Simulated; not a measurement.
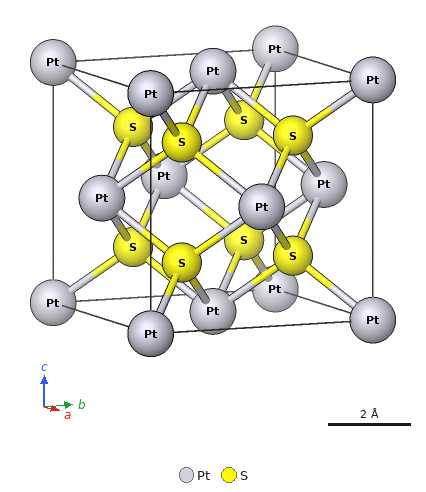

Fig. 1: The input geometry (ball-and-stick view of the cell 4 times as large as that of the calculation, set on its symmetry axes, seen slightly off an axis). An atom can appear more than once, as a periodic image. Near neighbours in the periodic cell (some may lie outside the picture): Pt has 8 S at 2.58 Å; S has 4 Pt at 2.58 Å.

# Wannier-function calculation, with input and output: PtS2

PtS2 (Fm-3m, 3 atoms in the cell), computed with DFT, PBE, plane waves, PAW, no spin polarisation.

The structure was built on a prototype by a generator. The geometry comes from this level: r2SCAN.

## What the program printed
```
scf.n_extra_bands = 6 over 15 filled bands (N_el = 30.0): the run solves 21 bands
Engine: dft, aarch64-unknown-linux-gnu
Pseudopotentials: kind: paw
Pseudopotential: Pt, paw, valence charge 18, recommended cutoff 420 eV (normal), Pt.paw
Pseudopotential: S, paw, valence charge 6, recommended cutoff 420 eV (normal), S.paw
Functional definition: PBE
  parameter kappa = 0.804
  parameter beta = 0.06672455060314922
  exchange = pbe_x(kappa = kappa, mu = beta*pi^2/3)
  correlation = pbe_c(beta = beta)
Crystal: 3 atoms, lattice volume = 52.703 Å³
Basis set: ecut = 420 eV, 965 PW (Γ)
Bands: 21, of which v1, the nominal top of the filled ones, is band 15 counted from 1 (14 counted from 0)
Symmetry: 48 space group operations
Space group: Fm-3m (ITA 225), of the structure as read, at distance tolerance 3.7e-5 Å
k-points: 16 of 216
Non-local potential: Pt, projectors of the file, l = 0: 3, l = 1: 2, l = 2: 2, l = 3: 1
Non-local potential: S, projectors of the file, l = 0: 2, l = 1: 2, l = 2: 2
PAW form: soft (Blöchl's): semilocal exchange-correlation on the pseudo side does not see the compensation charge
PAW one-centre angular grid: Pt, 590 points (default); XC on 64 Gauss nodes
PAW one-centre angular grid: S, 110 points (default); XC on 64 Gauss nodes
Initial density: superposition of atomic densities (neutral atoms: chi_scale 0, normalization atom), corrected by the library's trained network
Initial wavefunctions: pseudopotential atomic-orbital guess
Functional: x = pbe(κ = 0.804, μ = 0.2195149727645171), c = pbe(β = 0.06672455060314922)
SCF iter   1: F=—  HF=-14326.384554 eV  |F-HF|=—  |Δ(HF+E_count)|=         —  Δρ=7.72e-3  dr2=1.98e-2  ethr=1.77e-3  ⟨swp⟩=6.1  Hψ=1703  notcnv=0  defer=1
preconditioner: auto → LDOS  [insulator: Δε(μ)=0.245 eV  Ē_g=10.440 eV  σ=0.020 eV  W_gap=0.76  n_scr=14 (ndim 8)  ℏωp=24.0 eV  f_vac=0.032  D(μ)=1.58/eV (n_scr^D=14)  ε∞_Penn≈6.3  β→1.0]
SCF iter   2: F=—  HF=-14326.382413 eV  |F-HF|=—  |Δ(HF+E_count)|=   2.14e-3  Δρ=2.38e-3  dr2=2.84e-3  ethr=6.61e-5  ⟨swp⟩=2.1  Hψ=702  notcnv=0  defer=7
SCF iter   3: F=—  HF=-14326.381785 eV  |F-HF|=—  |Δ(HF+E_count)|=   6.28e-4  Δρ=5.35e-4  dr2=1.65e-4  ethr=9.45e-6  ⟨swp⟩=2.0  Hψ=639  notcnv=0  defer=7
SCF iter   4: F=—  HF=-14326.381752 eV  |F-HF|=—  |Δ(HF+E_count)|=   3.34e-5  Δρ=7.19e-5  dr2=2.96e-6  ethr=5.49e-7  ⟨swp⟩=2.4  Hψ=474  notcnv=0  defer=7
SCF iter   5: F=—  HF=-14326.381754 eV  |F-HF|=—  |Δ(HF+E_count)|=   2.58e-6  Δρ=4.42e-6  dr2=1.11e-8  ethr=9.86e-9  ⟨swp⟩=2.3  Hψ=509  notcnv=0  defer=7
SCF iter   6: F=-14326.381754 eV  HF=-14326.381754 eV  |F-HF|=2.91e-11  |Δ(HF+E_count)|=   1.45e-8  Δρ=5.64e-7  dr2=7.92e-11  ethr=3.71e-11  ⟨swp⟩=2.9  Hψ=1050  notcnv=0
SCF 1 converged in 6 iterations: F = -14326.381754 eV  dr2 = 7.92e-11
  greatest PAW one-centre occupation: 1.000 electrons in one spin orbital (limit 2), on the Pt atom at site 0 (counted from 0), in its partial waves of l = 0
```

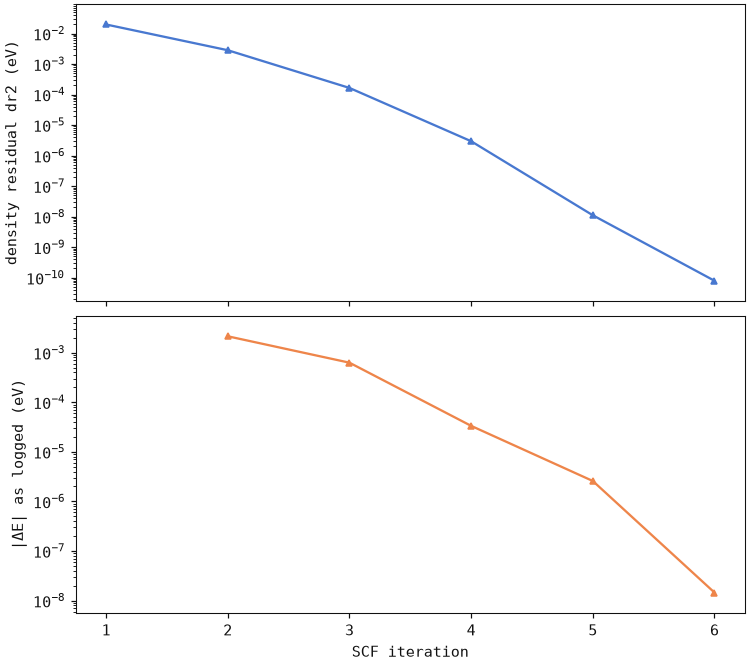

Fig. 2: Convergence of the self-consistent field: density residual dr2 and size of the energy change against the SCF iteration. The residual falls at every step.

```
NSCF: frozen V_eff on 62 k-points
NSCF: frozen V_eff on 7 k-points
the Wannier pass solved 7 of the 27 points of its mesh, and has the states at the others by symmetry: states obtained by the crystal's operations at points that were solved too leave a residual of 5.65e-13 eV (read by the count's bands and the next), within 6.67e-6 eV
NSCF: frozen V_eff on 7 k-points
the Wannier pass solved 7 of the 27 points of its mesh, and has the states at the others by symmetry: states obtained by the crystal's operations at points that were solved too leave a residual of 4.23e-13 eV (read by the count's bands and the next), within 6.67e-6 eV
SCF converged after 6 iterations
Free energy (F): -14326.381754 eV
Harris-Foulkes:  -14326.381754 eV  (|F-HF|=2.91e-11)
Internal energy: -14326.379507 eV  (E = F + TS)
E sigma→0 (E₀):  -14326.380631 eV
Entropy (-TS):   -0.002247 eV (-0.749 meV/atom)
Fermi energy:    12.521701 eV
--- Per-component energies (eV) ---
  E_band       = -282.937057
  E_kinetic    = 845.815116
  E_local      = -2610.294249  (includes V_loc(G=0)·N_el)
  E_nonlocal   = 258.717646
  E_hartree    = 997.753303
  E_xc         = -454.080860
  E_vxc        = -475.260869  (∫ρ·V_xc dr)
  E_paw        = -10653.884103  (= ΣΔE_a)
  E_vpaw       = -297.421783  (= ΣTr[D̂ρ^β])
  E_aug_tail   = 0.000207  (compensation charges beyond the density's cutoff)
  E_ewald      = -2710.406567
  E_smearing   = -0.002247  (= −TS)
  E_closure    = 0.000000  (closes the sum)
  Σ components = -14326.381754   (vs F -14326.381754, Δ=0.00e0)
--- Band table (eV; the first three rows and the last of 16) ---
  k-point 0: bands = ["-87.1469", "-41.3522", "-41.3522", "-41.3522", "-3.6904", "0.8208", "5.2001", "5.2001", "5.2001", "8.3611", "8.3611", "10.9789", "10.9789", "10.9789", "12.9152", "12.9152", "12.9152", "15.4138", "16.0685", "16.0685", "16.0685"]
  k-point 1: bands = ["-87.1469", "-41.3529", "-41.3523", "-41.3523", "-3.4264", "0.2982", "5.3674", "5.3674", "6.0239", "8.1752", "8.1752", "9.5186", "10.6711", "10.6711", "12.1458", "12.7727", "12.7727", "15.8232", "16.9106", "16.9106", "17.7091"]
  k-point 2: bands = ["-87.1469", "-41.3543", "-41.3526", "-41.3526", "-2.7142", "-0.6616", "5.7329", "5.7329", "7.5392", "7.6456", "8.0454", "8.0454", "9.6460", "9.6460", "10.9878", "12.8645", "12.8645", "16.6158", "18.7355", "18.7355", "19.4760"]
  k-point 15: bands = ["-87.1469", "-41.3546", "-41.3537", "-41.3533", "-1.6410", "-1.2208", "4.2519", "5.6055", "6.9165", "7.3862", "7.5222", "8.7490", "9.3292", "10.5075", "12.1396", "12.3014", "13.9931", "15.4789", "18.7841", "19.9380", "21.2326"]
Wannier search: line search 1 of at most 1000: gauge-dependent spread (as the search counts it) 0.3540016 Å², largest recent change 1.6e-2 Å² and fall left 1.6e-5 Å² against conv_tol 1.0e-8 Å², 0 stops escaped
```

## File rho_z.tsv
```
# z_ang	rho[e/angstrom^3]
# format = dft-planar-average/11
# lattice	0.000000000	2.975793551	2.975793551
# lattice	2.975793551	0.000000000	2.975793551
# lattice	2.975793551	2.975793551	0.000000000
# sites	3
# site	78	0.000000000	0.000000000	0.000000000
# site	16	1.487896775	1.487896775	1.487896775
# site	16	4.463690326	4.463690326	4.463690326
0.000000	1.201586e0
0.140280	1.178386e0
0.280561	1.107474e0
0.420841	9.904775e-1
0.561121	8.411373e-1
0.701401	6.844863e-1
0.841682	5.461042e-1
0.981962	4.423322e-1
1.122242	3.752045e-1
1.262522	3.345299e-1
1.402803	3.074182e-1
1.543083	2.851103e-1
1.683363	2.634657e-1
1.823643	2.429162e-1
1.963924	2.275797e-1
2.104204	2.218763e-1
2.244484	2.275797e-1
2.384764	2.429162e-1
2.525045	2.634657e-1
2.665325	2.851103e-1
2.805605	3.074182e-1
2.945885	3.345299e-1
3.086166	3.752045e-1
3.226446	4.423322e-1
3.366726	5.461042e-1
3.507006	6.844863e-1
3.647287	8.411373e-1
3.787567	9.904775e-1
3.927847	1.107474e0
4.068127	1.178386e0
```

## File v_z.tsv
```
# z_ang	v_es[eV]	v_tot[eV]
# format = dft-planar-average/11
# xc	pbe
# density_cutoff_ev	1680
# datasets	Pt=:simpson_from_first_knot:soft	S=:simpson_from_first_knot:soft
# lattice	0.000000000	2.975793551	2.975793551
# lattice	2.975793551	0.000000000	2.975793551
# lattice	2.975793551	2.975793551	0.000000000
# sites	3
# site	78	0.000000000	0.000000000	0.000000000
# site	16	1.487896775	1.487896775	1.487896775
# site	16	4.463690326	4.463690326	4.463690326
0.000000	5.154018e-2	-1.361359e1
0.140280	3.359725e-2	-1.358355e1
0.280561	8.497181e-2	-1.337894e1
0.420841	4.086907e-1	-1.279910e1
0.561121	1.170958e0	-1.171946e1
0.701401	2.380435e0	-1.015267e1
0.841682	3.855496e0	-8.258089e0
0.981962	5.322637e0	-6.307908e0
1.122242	6.556760e0	-4.535361e0
1.262522	7.509194e0	-3.015539e0
1.402803	8.343148e0	-1.667458e0
1.543083	9.250847e0	-3.364780e-1
1.683363	1.029111e1	1.061474e0
1.823643	1.135150e1	2.402436e0
1.963924	1.217655e1	3.403340e0
2.104204	1.249567e1	3.782976e0
2.244484	1.217655e1	3.403340e0
2.384764	1.135150e1	2.402436e0
2.525045	1.029111e1	1.061474e0
2.665325	9.250847e0	-3.364780e-1
2.805605	8.343148e0	-1.667458e0
2.945885	7.509194e0	-3.015539e0
3.086166	6.556760e0	-4.535361e0
3.226446	5.322637e0	-6.307908e0
3.366726	3.855496e0	-8.258089e0
3.507006	2.380435e0	-1.015267e1
3.647287	1.170958e0	-1.171946e1
3.787567	4.086907e-1	-1.279910e1
3.927847	8.497181e-2	-1.337894e1
4.068127	3.359725e-2	-1.358355e1
```

## File wannier.spreads.toml
```
omega_i_ang2 = 12.526307611708848
omega_d_ang2 = 0.03621298203778289
omega_od_ang2 = 0.28079875369482965
omega_total_ang2 = 12.843319347441462
least_projectability = 0.6439278921175183
b_vectors_match_mmn = true
n_iter = 31
converged = true
rejected_fitted_steps = 1

[[wannier]]
r = [4.437779494692577, 4.477457473191317, 4.449922653851382]
spread = 2.140552832112114

[[wannier]]
r = [1.474129818061759, 1.5138079636437491, 1.5016631522627284]
spread = 2.1405529860924615

[[wannier]]
r = [1.5138096216276373, 1.4741323737689531, 1.5016586033213655]
spread = 2.1405530929186423

[[wannier]]
r = [4.477450594384446, 4.437775857682593, 4.449931594227249]
spread = 2.1405534342113555

[[wannier]]
r = [4.47745263767733, 4.477450734302124, 4.4896039386719355]
spread = 2.1405534768955903

[[wannier]]
r = [1.4741384236353727, 1.4741380855250141, 1.4619818982159638]
spread = 2.1405535252113346

[[curvature_check]]
after_line_search = 7
omega_tilde_before_ang2 = 0.35398617894601664
krylov_steps = 49
lowest_ritz_value_ang2 = -0.045301616211236684
residual_ang2 = 8.532560510921025e-19
settled = true
first_negative_step = 2
curvature_along_ang2 = -0.045237558525654045
angle_rad = 1.5707963267948966
omega_tilde_after_ang2 = 0.32609527633442265
outcome = "escaped"

[[curvature_check]]
after_line_search = 31
omega_tilde_before_ang2 = 0.31701173573261254
krylov_steps = 31
lowest_ritz_value_ang2 = 0.007765840521089677
residual_ang2 = 3.301572410152762e-11
settled = true
outcome = "no-negative-curvature"
```

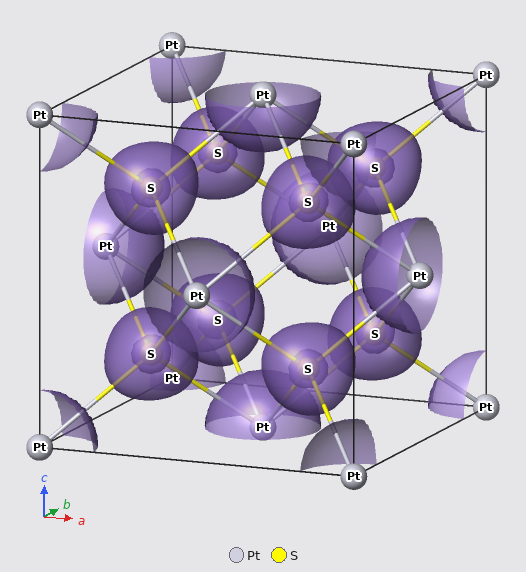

Fig. 3: Isosurface of the valence pseudo-density at 0.8 e/Å³ (purple), seen slightly off an axis. Sticks mark near contacts. The outline is the cell set on symmetry axes. At this value the density breaks into separate islands; it holds about 60 % of the electrons treated as valence (semicore included). It is pinched off along the Pt–S (2.58 Å) contacts. On the grid the lowest density along these lines, outside the cores, is 0.46 e/Å³ (Pt–S, 2.58 Å). The fields are those of the smooth PAW valence density.

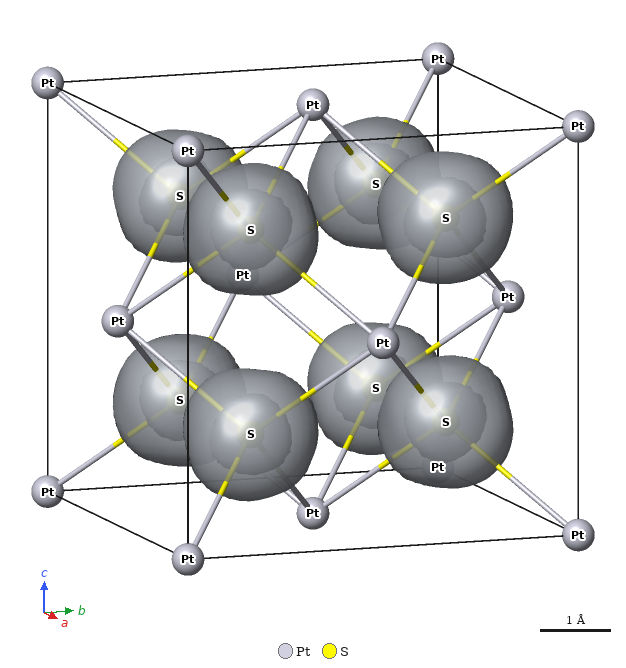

Fig. 4: Isosurface of the electron localisation function at 0.75 (grey), seen slightly off an axis. Only the valence region is drawn (cores and ρ < 0.01 e/Å³ removed). Sticks mark near contacts. The outline is the cell set on symmetry axes. Along the contacts the grid gives the following. Pt–S (2.58 Å): the ELF peaks at about 0.90 in the valence shell of S, 0.7 Å from its nucleus, and drops to about 0.25 between the two atoms.

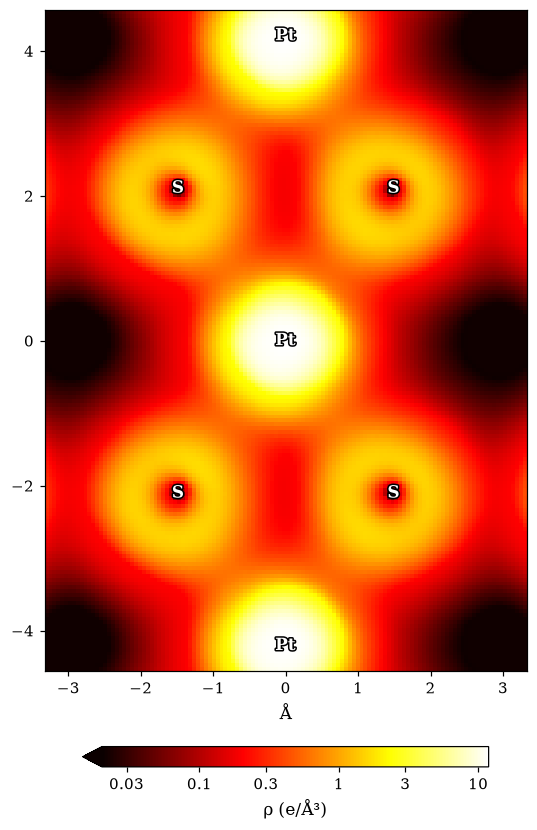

Fig. 5: Valence electron density on the (101) plane of the conventional cell. The section cuts through Pt and S sites. Pt–S (2.58 Å): ρ at the midpoint is about 0.46 e/Å³. Away from the nuclei the density in this plane falls to 0.01 e/Å³ at its lowest.

This output came from the following input.

## Input
```yaml
crystal:
  lattice:
    - [0.0, 2.9757935506, 2.9757935506]
    - [2.9757935506, 0.0, 2.9757935506]
    - [2.9757935506, 2.9757935506, 0.0]
  atoms:
    - { symbol: Pt, position: [0.0, 0.0, 0.0] }
    - { symbol: S, position: [0.25, 0.25, 0.25] }
    - { symbol: S, position: [0.75, 0.75, 0.75] }
kpoints:
  mp_grid: { grid: [6, 6, 6] }
  band_path:
    path:
      - [[0.0, 0.0, 0.0], [0.5, -2.140341704783e-35, 0.5], [0.625, 0.25, 0.625]]
      - [[0.375, 0.375, 0.75], [0.0, 0.0, 0.0], [0.5, 0.5, 0.5], [0.5, 0.25, 0.75], [0.5, -2.140341704783e-35, 0.5]]
    npoints: 10
hamiltonian:
  xc: pbe
scf:
  occupations: { method: fermi_dirac, width: 0.02 }
  n_extra_bands: 6
output:
  forces: false
  stress: false
  eigenvalues: true
  wannier:
    kmesh: [3, 3, 3]
    projections: [{ species: S, l: p, shell: 3 }]
    minimise: true
    write_hr: true
    conv_tol: 1.0e-08
    max_iter: 1000
  write_density: true
  write_potential: true
  elf: true
  volumetric_format: npy
```

## File wannier.win
```
! dft wannier90 interface
! projections by site (counted from 0) and shell: 1 3P, 2 3P
! states of the run's bands (counted from 1): combinations of 7-17
! their least projectability: 0.6439
num_bands = 6
num_wann  = 6
num_iter  = 2000
conv_tol = 1e-8
conv_window = 5
guiding_centres = true
write_hr = true

begin unit_cell_cart
Ang
                      0.0             2.9757935506             2.9757935506
             2.9757935506                      0.0             2.9757935506
             2.9757935506             2.9757935506                      0.0
end unit_cell_cart

begin atoms_frac
Pt                       0.0                      0.0                      0.0
S                       0.25                     0.25                     0.25
S                       0.75                     0.75                     0.75
end atoms_frac

mp_grid = 3 3 3
```

Run as:
```bash
dft run input.yaml --threads 4 --pin off --max-ram 3686MiB --backend cpu --events-out ev --progress --plain --runs-dir out
```

## Summary

```json
{"quantity": "outcome", "value": "converged"}
{"quantity": "space group (tolerance 0.01 Å)", "value": "Fm-3m (225)"}
{"quantity": "electrons treated", "value": "30"}
{"quantity": "free energy", "value": "−14326.3818 eV"}
{"quantity": "total spread of the Wannier functions", "value": "12.843 Å²"}
{"quantity": "Fermi energy", "value": "12.522 eV"}
{"quantity": "band gap", "value": "none (metallic)"}
{"quantity": "hardware", "value": "4 threads of Arm Neoverse V1, 24 GiB of memory available, shared host"}
{"quantity": "wall time", "value": "1.2 s (CPU time 4 s)"}
{"quantity": "peak memory", "value": "0.3 GiB"}
```

## Remarks

Settings chosen away from the usual ones: mesh. Spin–orbit coupling is left out, which matters for Pt.
